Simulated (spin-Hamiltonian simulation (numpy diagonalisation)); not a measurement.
# χT and magnetisation of a phosphorus-centred radical

Computed from a spin Hamiltonian for a phosphorus-centred radical in a powder, as isolated centres without exchange between them. Spin S = 1/2; g = 2.0011. χ is taken as moment over field at 0.5 T.

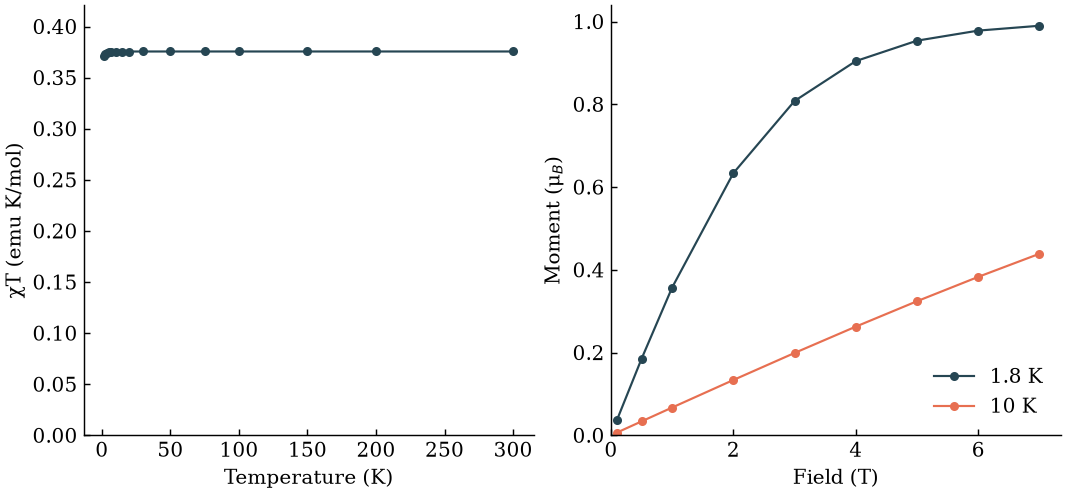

At 300 K χT is 0.376 emu K/mol, an effective moment of 1.73 μ_B. Free spins with S = 1/2 and these g values give the same: N_A μ_B² g² S(S + 1)/3k_B = 0.376. On cooling to 1.8 K it falls by 1.1 %. The field of 0.5 T used here begins to saturate the spins at such temperatures, which accounts for it. At 1.8 K and 7 T the moment is 0.99 μ_B, close to the saturation value g S = 1.00 μ_B.
